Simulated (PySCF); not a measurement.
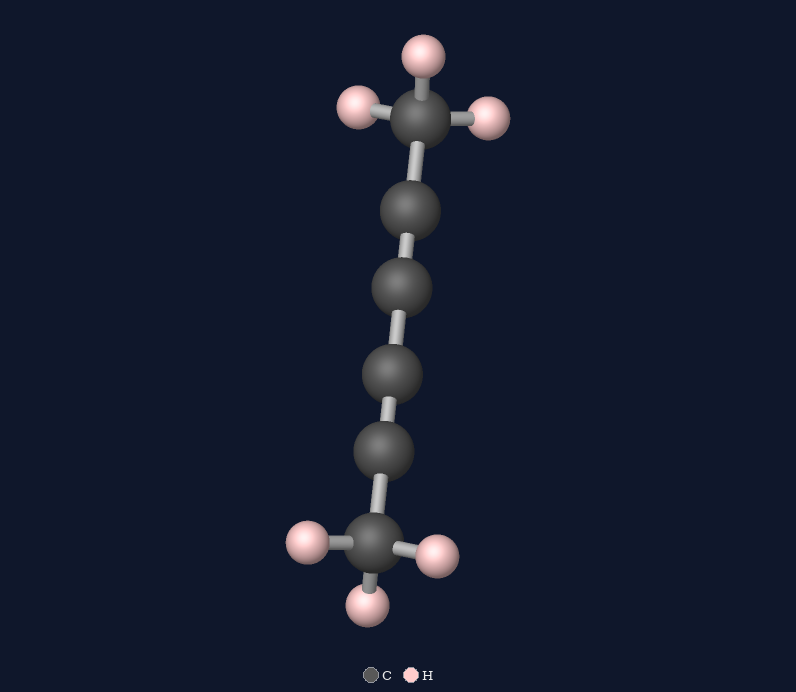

The picture comes from a calculation with PySCF.

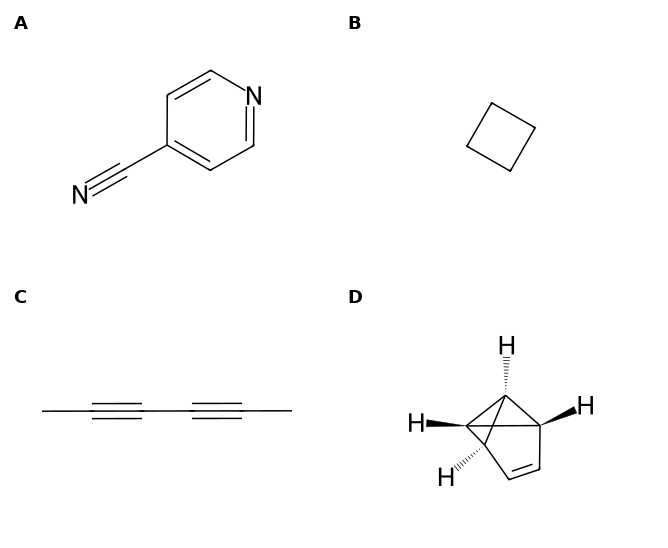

### Which structural formula matches the 3D model?

C, `CC#CC#CC`.

Cost: 4 timed runs behind this (inputs of 12 atoms) took 11 to 41 s of wall time each, on one thread (processor not recorded).
